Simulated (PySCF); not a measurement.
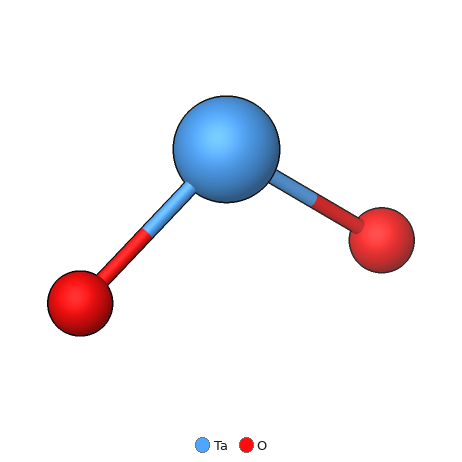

The species has charge −1 and is a spin singlet. The geometry was computed by an optimisation with PBE0/def2-TZVPD with core potentials. Other spin states may lie lower. Level of theory: RKS-based PBE0, Ta def2-TZVPD with ECP60, O def2-TZVPD; scalar-relativistic core potentials; density fitting (PySCF 2.14.0).

Computed properties:

The species is TaO₂⁻.
- HOMO energy (Kohn–Sham orbital): −0.50 eV
- mean static polarisability: 117.2 bohr³

Run time: the PySCF run behind this (3 atoms in its input) took 78 s (wall time) on 4 threads (processor not recorded).
